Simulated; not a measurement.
**Single-point calculation of ThIn₃**

ThIn₃ (Pm-3m, 4 atoms in the cell), computed with DFT HSE06, scalar-relativistic, plane waves, PAW, no spin polarisation (unnamed code).

It belongs to a series of runs on one base structure; here: volume × 1.040. Figures and captions count atoms from 1; the log counts them from 0 in places.

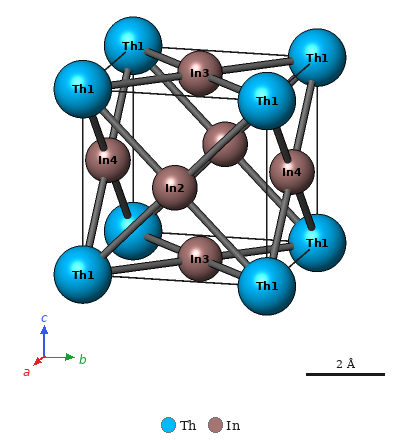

Fig. 1: The structure as given in the input (ball-and-stick view of the cell of the calculation, seen slightly off an axis; atoms are numbered from 1 in the order of the input).

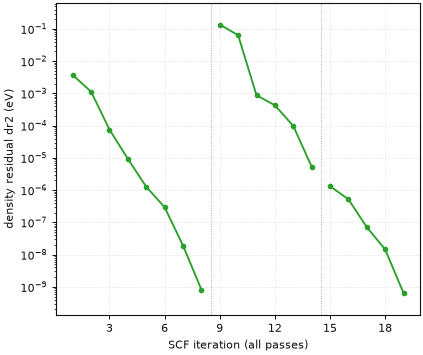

Fig. 2: Convergence of the self-consistent field: density residual dr2 against the SCF iteration. The run starts with a semilocal functional; after that each stretch between dotted lines is one SCF of the hybrid functional between two exact rebuilds of the exchange operator by the outer loop. Early passes are stopped at a loose threshold. The passes take 8, 6 and 5 iterations.

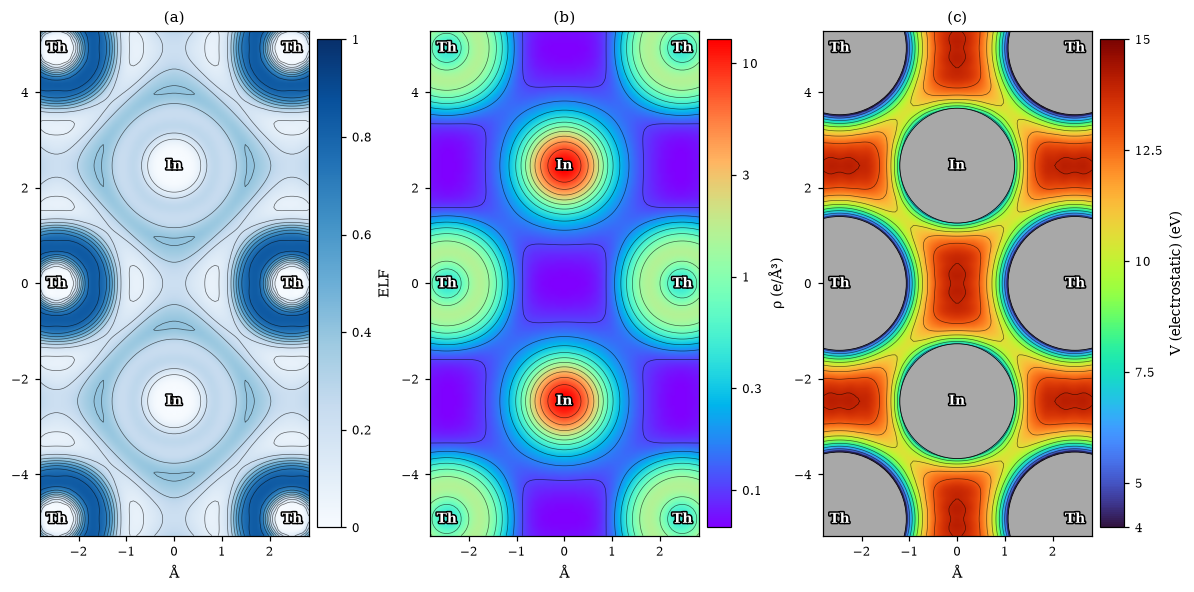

Fig. 3: (a) electron localisation function; (b) valence electron density; (c) electrostatic potential (local pseudopotential plus Hartree) felt by an electron on the (001) plane of the conventional cell. Grey discs, where drawn, cover atomic cores. The section cuts through Th and In sites. Th–In (3.49 Å): ρ at the midpoint is about 0.14 e/Å³; the ELF is about 0.25 at the midpoint (no localised pair between them). Away from the nuclei the density in this plane falls to 0.07 e/Å³ at its lowest. The strong features right at Th lie inside the PAW spheres (semicore, d or f shells) and say nothing about bonding. Outside the cores the potential energy rises away from the atoms and is highest about 2.3 Å from the nearest atoms; outside the discs it spans about 10 eV, and its zero is arbitrary. In a PAW calculation such maps are meaningful between the atoms, not at the nuclei.

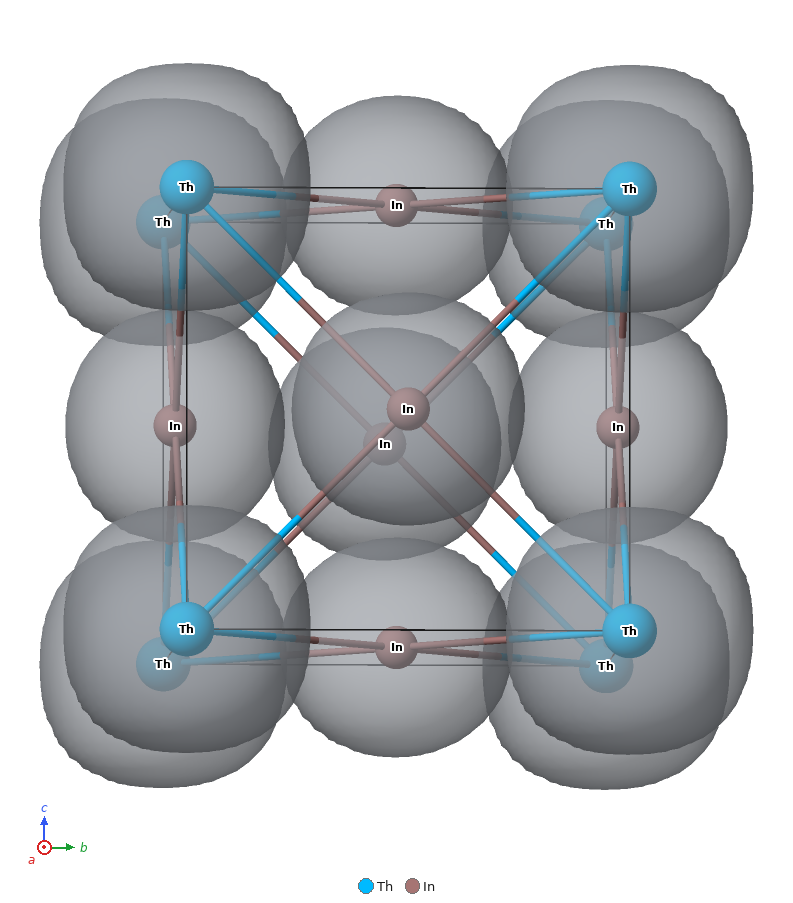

Fig. 4: Isosurface of the valence electron density at 0.2 e/Å³ (grey), seen at an oblique angle. Sticks mark near contacts. The outline is the cell set on symmetry axes. At this value the density breaks into separate islands; it holds about 80 % of the electrons treated as valence (semicore included). It is pinched off along the Th–In (3.49 Å) contacts. On the grid the lowest density along these lines, outside the cores, is 0.14 e/Å³ (Th–In, 3.49 Å).

The input and output of the run follow.

### Input file
```yaml
crystal:
  lattice:
    - [4.9313989121, 0.0, 0.0]
    - [0.0, 4.9313989121, 0.0]
    - [0.0, 0.0, 4.9313989121]
  atoms:
    - { symbol: Th, position: [0.0, 0.0, 0.0] }
    - { symbol: In, position: [0.0, 0.5, 0.5] }
    - { symbol: In, position: [0.5, 0.5, 0.0] }
    - { symbol: In, position: [0.5, 0.0, 0.5] }
basis:
  ecutwfc: 420
  ecutrho_ratio: 4
kpoints:
  mp_grid: { grid: [4, 4, 4] }
hamiltonian:
  xc: hse06
scf:
  occupations: { method: gaussian, width: 0.05 }
output:
  forces: true
  stress: true
  eigenvalues: true
  write_density: true
  write_potential: true
  elf: true
  volumetric_format: npy
```

Launched with:
```bash
dft run input.yaml --threads 4 --pin off --max-ram 8192MiB --backend cpu --events-out ev --progress --plain --runs-dir out
```

### Log
```
Warning: output.stress: scf.convergence.dr2_threshold = 1e-7 eV (the SCF's general default) is looser than the 4e-10 eV advised for a printed stress (1e-10 eV for each atom of the cell: 4). What an SCF threshold leaves in a stress goes as its square root, and in the free energy as the threshold itself, and one threshold admits the most on a small cell: of the crystals measured, under no hybrid functional and no lock of the moments, on runs that ended without the residual-converged pass, on stresses that held no estimate of that error, the worst erred by over 100 MPa in a component at 1e-7 eV an atom and by under 5 at 1e-10. Set scf.convergence.dr2_threshold to 4e-10 eV or tighter. The threshold is an SCF's pass mark: one that does not reach it within its budget of iterations ends unconverged, or closes short of it on a stop that the run arms, and scf.convergence.dr2_threshold's page says what that costs each kind of run
Warning: output.stress: scf.exx.energy_threshold = 1e-6 eV is looser than the 4e-8 eV advised for a stress under a hybrid functional (1e-8 eV for each atom of the cell: 4). Every SCF of the exchange loop can meet its threshold on dr2 while the loop round them stops early: no threshold on dr2 bounds what that leaves in the stress. Set scf.exx.energy_threshold to 4e-8 eV or tighter. The threshold is the loop's pass mark: a loop that does not reach it within its budget of cycles ends unconverged, and scf.exx.energy_threshold's page has the law
Engine: dft, x86_64-unknown-linux-gnu
Pseudopotentials: kind: paw
Pseudopotential: Th, paw, valence charge 12, recommended cutoff 420 eV (normal), Th.paw
Pseudopotential: In, paw, valence charge 13, recommended cutoff 420 eV (normal), In.paw
Functional definition: HSE06
  parameter a = 0.25
  parameter omega = 0.11/bohr
  exchange = pbe_x - a*pbe_x_sr(omega) + a*exact_x_sr(omega)
  correlation = pbe_c
Crystal: 4 atoms, lattice volume = 119.925 Å³
Basis set: ecut = 420 eV, 2325 PW (Γ), exchange–correlation on 72×72×72 points (8 copies of the dense FFT grid, shifted against one another)
Bands: 31, of which v1, the nominal top of the filled ones, is band 26 counted from 1 (25 counted from 0)
Symmetry: 48 space group operations
Space group: Pm-3m (ITA 221), of the structure as read, at distance tolerance 4.9e-5 Å
k-points: 10 of 64
Non-local potential: Th, projectors of the file, l = 0: 3, l = 1: 2, l = 2: 2, l = 3: 3
Non-local potential: In, projectors of the file, l = 0: 2, l = 1: 2, l = 2: 2, l = 3: 2
PAW form: soft (Blöchl's): semilocal exchange-correlation on the pseudo side does not see the compensation charge
PAW frozen core: Th, regenerated for the run's functional, and the local potential with it (the file was generated under x = pbe(κ = 0.804, μ = 0.2195149727645171), c = pbe(β = 0.06672455060314922))
PAW frozen core: In, regenerated for the run's functional, and the local potential with it (the file was generated under x = pbe(κ = 0.804, μ = 0.2195149727645171), c = pbe(β = 0.06672455060314922))
PAW one-centre angular grid: Th, 590 points (default); XC on 64 Gauss nodes
PAW one-centre angular grid: In, 590 points (default); XC on 64 Gauss nodes
Initial density: superposition of atomic densities (neutral atoms: chi_scale 0, normalization atom), corrected by the library's trained network
Initial wavefunctions: pseudopotential atomic-orbital guess
Functional: x = pbe(κ = 0.804, μ = 0.2195149727645171), c = pbe(β = 0.06672455060314922), warm-up for x = pbe(κ = 0.804, μ = 0.2195149727645171) + 0.25 (exact − pbe) at short range (hse, ω = 0.20786987370883472 Å⁻¹), c = pbe(β = 0.06672455060314922); HSE06 as pw.x's `hse` composes it (authors' and Libxc's form: `xc: wpbeh`)
SCF iter   1: F=—  HF=-30028.344710 eV  |F-HF|=—  |Δ(HF+E_count)|=         —  Δρ=2.33e-3  dr2=3.72e-3  ethr=1.77e-3  ⟨swp⟩=5.6  Hψ=1411  notcnv=0
preconditioner: auto → Kerker (q_TF=auto, 2.366 Å⁻¹)  [metal: Δε(μ)=0.041 eV  Ē_g=12.909 eV  σ=0.050 eV  W_gap=0.41  n_scr=26 (ndim 8)  ℏωp=23.7 eV  f_vac=0.000  D(μ)=9.44/eV (n_scr^D=92)]
SCF iter   2: F=—  HF=-30028.348735 eV  |F-HF|=—  |Δ(HF+E_count)|=   4.03e-3  Δρ=1.19e-3  dr2=1.13e-3  ethr=7.30e-6  ⟨swp⟩=6.2  Hψ=1155  notcnv=0
iter 3 solved again at ethr=1.91e-7 eV; its pass at ethr=2.22e-6 eV (dr2=9.75e-5 eV) is discarded
SCF iter   3: F=—  HF=-30028.348952 eV  |F-HF|=—  |Δ(HF+E_count)|=   2.17e-4  Δρ=2.49e-4  dr2=7.55e-5  ethr=1.91e-7  ⟨swp⟩=4.9  Hψ=1312  notcnv=0
eigensolver tolerance schedule: the retry pair's looser diagonalisation over-reported the residual by 0.29 of it (diagonalisation noise at 0.33 of the residual, at the tolerance the schedule requests for it); recorded, not acted on — ethr = c·dr2/N_el stays at c = 1.0e-1
SCF iter   4: F=—  HF=-30028.348957 eV  |F-HF|=—  |Δ(HF+E_count)|=   5.37e-6  Δρ=8.19e-5  dr2=9.36e-6  ethr=1.48e-7  ⟨swp⟩=3.7  Hψ=631  notcnv=0
SCF iter   5: F=—  HF=-30028.348958 eV  |F-HF|=—  |Δ(HF+E_count)|=   1.05e-6  Δρ=2.58e-5  dr2=1.27e-6  ethr=1.84e-8  ⟨swp⟩=5.2  Hψ=891  notcnv=0
SCF iter   6: F=—  HF=-30028.348958 eV  |F-HF|=—  |Δ(HF+E_count)|=   5.18e-8  Δρ=1.04e-5  dr2=2.95e-7  ethr=2.48e-9  ⟨swp⟩=4.8  Hψ=654  notcnv=0
SCF iter   7: F=—  HF=-30028.348958 eV  |F-HF|=—  |Δ(HF+E_count)|=   1.26e-8  Δρ=4.92e-6  dr2=1.91e-8  ethr=5.78e-10  ⟨swp⟩=5.0  Hψ=713  notcnv=0
SCF iter   8: F=-30028.348958 eV  HF=-30028.348958 eV  |F-HF|=2.66e-10  |Δ(HF+E_count)|=   2.26e-9  Δρ=9.91e-7  dr2=8.29e-10  ethr=3.74e-11  ⟨swp⟩=5.5  Hψ=1042  notcnv=0
SCF 1 converged in 8 iterations: F = -30028.348958 eV  dr2 = 8.29e-10
  greatest PAW one-centre occupation: 0.981 electrons in one spin orbital (limit 2), on the In atom at site 3 (counted from 0), in its partial waves of l = 2
Initial density: handed on by an earlier stage of this run
Initial wavefunctions: those handed on with the density
Functional: x = pbe(κ = 0.804, μ = 0.2195149727645171) + 0.25 (exact − pbe) at short range (hse, ω = 0.20786987370883472 Å⁻¹), c = pbe(β = 0.06672455060314922); HSE06 as pw.x's `hse` composes it (authors' and Libxc's form: `xc: wpbeh`)
Exchange kernel: α = 0.2500, screened, ω = 0.2079 Å⁻¹, Wigner–Seitz truncation, v(0) = 1045.0792 eV·Å³, q-mesh 4×4×4, nearest image of the exchange supercell L = 19.73 Å, pair-density grid 24×24×24, without the augmentation charges, whose exchange is taken in its separable form by FFT convolution over the k-point mesh (sized by the pseudopotential files, 36×36×36 at the most), smooth part of the exact exchange by density-matrix convolution
Frozen-core exchange: fock
iter 1 solved again at ethr=1.15e-4 eV; its pass at ethr=1.00e-1 eV (dr2=5.85e-2 eV) is discarded
SCF iter   1: F=—  HF=-30042.564895 eV  |F-HF|=—  |Δ(HF+E_count)|=         —  Δρ=8.02e-3  dr2=1.37e-1  ethr=1.15e-4  ⟨swp⟩=8.1  Hψ=1798  notcnv=0
eigensolver tolerance schedule calibrated: the retry pair's looser diagonalisation under-reported the residual by θ = 0.56 (0.19/decade); ethr = c·dr2/N_el runs at the constant in force after the calibration composes with the one it found (an armed cap, an earlier calibration), c = 2.8e-2
preconditioner: auto → Kerker (q_TF=auto, 2.366 Å⁻¹)  [metal: Δε(μ)=0.043 eV  Ē_g=15.615 eV  σ=0.050 eV  W_gap=0.41  n_scr=26 (ndim 8)  ℏωp=23.7 eV  f_vac=0.000  D(μ)=4.76/eV (n_scr^D=32)]
SCF iter   2: F=—  HF=-30042.563534 eV  |F-HF|=—  |Δ(HF+E_count)|=   1.36e-3  Δρ=4.96e-3  dr2=6.40e-2  ethr=7.19e-5  ⟨swp⟩=5.9  Hψ=819  notcnv=0  defer=10
SCF iter   3: F=—  HF=-30042.543521 eV  |F-HF|=—  |Δ(HF+E_count)|=   2.00e-2  Δρ=7.23e-4  dr2=8.79e-4  ethr=3.39e-5  ⟨swp⟩=7.2  Hψ=1022  notcnv=0  defer=3
SCF iter   4: F=—  HF=-30042.543945 eV  |F-HF|=—  |Δ(HF+E_count)|=   4.23e-4  Δρ=3.26e-4  dr2=4.29e-4  ethr=3.01e-7  ⟨swp⟩=6.1  Hψ=1110  notcnv=0  defer=1
SCF iter   5: F=—  HF=-30042.543831 eV  |F-HF|=—  |Δ(HF+E_count)|=   1.14e-4  Δρ=1.51e-4  dr2=9.81e-5  ethr=2.13e-7  ⟨swp⟩=5.8  Hψ=770  notcnv=0  defer=4
SCF iter   6: F=-30042.543801 eV  HF=-30042.543804 eV  |F-HF|=3.13e-6  |Δ(HF+E_count)|=   2.69e-5  Δρ=3.53e-5  dr2=5.36e-6  ethr=5.26e-8  ⟨swp⟩=6.3  Hψ=914  notcnv=0  defer=1
SCF 2 stopped early in 6 iterations: F = -30042.543801 eV  dr2 = 5.36e-6
  greatest PAW one-centre occupation: 0.983 electrons in one spin orbital (limit 2), on the In atom at site 3 (counted from 0), in its partial waves of l = 2
hybrid outer 1: dexx = +3.060e-2 eV, tail = 3.76e-5 eV
Exchange kernel: α = 0.2500, screened, ω = 0.2079 Å⁻¹, Wigner–Seitz truncation, v(0) = 1045.0792 eV·Å³, q-mesh 4×4×4, nearest image of the exchange supercell L = 19.73 Å, pair-density grid 24×24×24, without the augmentation charges, whose exchange is taken in its separable form by FFT convolution over the k-point mesh (sized by the pseudopotential files, 36×36×36 at the most), smooth part of the exact exchange by density-matrix convolution
Frozen-core exchange: fock
SCF iter   1: F=—  HF=-30042.543511 eV  |F-HF|=—  |Δ(HF+E_count)|=         —  Δρ=3.59e-5  dr2=1.33e-6  ethr=3.69e-7  ⟨swp⟩=10.6  Hψ=914  notcnv=0
preconditioner: auto → none  [insulator: Δε(μ)=0.154 eV  Ē_g=15.195 eV  σ=0.050 eV  W_gap=0.52  n_scr=26 (ndim 8)  ℏωp=23.7 eV  f_vac=0.000  D(μ)=4.86/eV (n_scr^D=32)]
SCF iter   2: F=—  HF=-30042.543512 eV  |F-HF|=—  |Δ(HF+E_count)|=   1.74e-6  Δρ=1.55e-5  dr2=5.21e-7  ethr=2.49e-9  ⟨swp⟩=6.1  Hψ=1133  notcnv=0  defer=8
SCF iter   3: F=—  HF=-30042.543512 eV  |F-HF|=—  |Δ(HF+E_count)|=   2.00e-8  Δρ=8.65e-6  dr2=7.12e-8  ethr=9.58e-10  ⟨swp⟩=5.7  Hψ=761  notcnv=0  defer=13
SCF iter   4: F=—  HF=-30042.543512 eV  |F-HF|=—  |Δ(HF+E_count)|=   1.79e-8  Δρ=2.89e-6  dr2=1.45e-8  ethr=1.37e-10  ⟨swp⟩=6.5  Hψ=910  notcnv=0  defer=16
SCF iter   5: F=-30042.543512 eV  HF=-30042.543512 eV  |F-HF|=3.64e-10  |Δ(HF+E_count)|=   4.19e-9  Δρ=6.15e-7  dr2=6.43e-10  ethr=2.76e-11  ⟨swp⟩=5.9  Hψ=854  notcnv=0  defer=17
SCF 3 converged in 5 iterations: F = -30042.543512 eV  dr2 = 6.43e-10
  Residual-converged pass: ⟨swp⟩=3.1  Hψ=784  notcnv=0  max |occ|·‖R‖ = 2.4e-6 eV (tolerance 2.4e-6 eV)  dr2=6.68e-10  dr2_onsite=6.12e-11  max |Δocc| = 7.6e-11
  greatest PAW one-centre occupation: 0.983 electrons in one spin orbital (limit 2), on the In atom at site 2 (counted from 0), in its partial waves of l = 2
hybrid outer 2: dexx = +1.025e-6 eV, tail = 6.51e-9 eV, Δε = 4.04e-3 eV (about 6.48e-5 eV left of the loop's levels)
hybrid SCF converged: 2 outer / 11 inner (+8 warm-up), last move |dexx| = 1.02e-6 eV, tail = 6.51e-9 eV
Stability not checked: this state was not tested for a lower state beside it, because the functional holds exact exchange (a hybrid, or Hartree-Fock), whose exchange loop this test does not read (fock_operator; see scf.lower_state_search)
Free energy (F): -30042.543512 eV
Frozen-core exchange: fock
Harris-Foulkes:  -30042.543512 eV  (|F-HF|=3.64e-10)
Internal energy: -30042.537435 eV  (E = F + TS)
E sigma→0 (E₀):  -30042.540474 eV
Entropy (-TS):   -0.006077 eV (-1.519 meV/atom)
Fermi energy:    10.640290 eV
--- Per-component energies (eV) ---
  E_band       = -198.395672
  E_kinetic    = 942.756223
  E_local      = -3769.607875  (includes V_loc(G=0)·N_el)
  E_nonlocal   = 1251.126748
  E_hartree    = 1443.503119
  E_xc         = -819.237460
  E_vxc        = -378.404535  (∫ρ·V_xc dr)
  E_exx        = -118.019253  (= α·E_x^exact, valence–valence)
  E_paw        = -24619.177920  (= ΣΔE_a)
  E_vpaw       = -895.234965  (= ΣTr[D̂ρ^β])
  E_aug_tail   = 0.000079  (compensation charges beyond the density's cutoff)
  E_ewald      = -4355.164663
  E_core_change = 1.283574  (= ΣΔE_core)
  E_smearing   = -0.006077  (= −TS)
  E_closure    = -0.000008  (closes the sum)
  Σ components = -30042.543512   (vs F -30042.543512, Δ=0.00e0)
--- Forces (eV/Å), atoms counted from 1 ---
  atom   1  Th    -0.00000000     0.00000000     0.00000000
  atom   2  In     0.00000000    -0.00000000    -0.00000000
  atom   3  In     0.00000000     0.00000000    -0.00000000
  atom   4  In     0.00000000    -0.00000000     0.00000000
  max |Σ_I F_I| component: 5.57e-29 eV/Å
--- Stress (GPa, compression-positive) ---
       -7.259410      -0.000000       0.000000
       -0.000000      -7.259410       0.000000
        0.000000      -0.000000      -7.259410
  P = ⅓ Tr σ = -7.2594 GPa (-72.594 kbar)
--- Band table (eV; the first three rows and the last of 10) ---
  k-point 0: bands = ["-32.6386", "-9.2232", "-9.2232", "-9.2232", "-5.8791", "-5.8791", "-5.8791", "-5.8733", "-5.7465", "-5.7465", "-5.6701", "-5.6701", "-5.6701", "-5.6345", "-5.6345", "-5.5203", "-5.5203", "-5.5203", "-5.5124", "1.3077", "7.0435", "7.0435", "9.3302", "9.3302", "9.3302", "12.1846", "12.1846", "12.1846", "12.3738", "12.3738", "12.3738"]
  k-point 1: bands = ["-32.6379", "-9.2890", "-9.2305", "-9.2305", "-5.8699", "-5.8326", "-5.8267", "-5.8267", "-5.7328", "-5.7147", "-5.6793", "-5.6583", "-5.6501", "-5.6501", "-5.6341", "-5.5729", "-5.5729", "-5.5379", "-5.5203", "1.8619", "5.5369", "7.4238", "9.1182", "9.1182", "10.2316", "10.6386", "11.5075", "11.5075", "12.4232", "13.2884", "13.2884"]
  k-point 2: bands = ["-32.6373", "-9.3528", "-9.2379", "-9.2379", "-5.8597", "-5.7679", "-5.7168", "-5.7097", "-5.7067", "-5.7067", "-5.6981", "-5.6981", "-5.6895", "-5.6638", "-5.6387", "-5.6249", "-5.6249", "-5.5775", "-5.5204", "3.2491", "3.5326", "8.2557", "8.8536", "8.8536", "9.1032", "11.5761", "11.5761", "12.0744", "12.4493", "12.4800", "13.2535"]
  k-point 9: bands = ["-32.6347", "-9.2999", "-9.2999", "-9.2999", "-5.7984", "-5.7984", "-5.7984", "-5.7902", "-5.7558", "-5.7558", "-5.7558", "-5.6719", "-5.6719", "-5.6719", "-5.6338", "-5.6338", "-5.5290", "-5.5290", "-5.5290", "5.0867", "5.0867", "5.0867", "7.3520", "8.8266", "8.8266", "8.8266", "12.4498", "13.1732", "13.1732", "13.1732", "13.3360"]
```

### Summary

| quantity | value |
| --- | --- |
| outcome | converged |
| space group (tolerance 0.01 Å) | Pm-3m (221) |
| electrons treated | 51 |
| free energy | −30042.5435 eV |
| Fermi energy | 10.640 eV |
| gap on the k-point mesh | none (metallic) |
| pressure | −7.26 GPa |
| largest force (length of the vector) | under 0.001 eV/Å |
| hardware | 4 threads of Intel Xeon (Granite Rapids), 128 GiB of memory available, shared host |
| wall time | 22 s (CPU time 70 s) |
| peak memory | 1.9 GiB |

### Remarks

The program warns: the exchange loop's threshold is looser than advised for the stress; the SCF threshold is looser than advised for the printed stress. Spin–orbit coupling is left out, which matters for Th. The cell is under a tension of 7.3 GPa at this level, so it is not at its equilibrium volume.
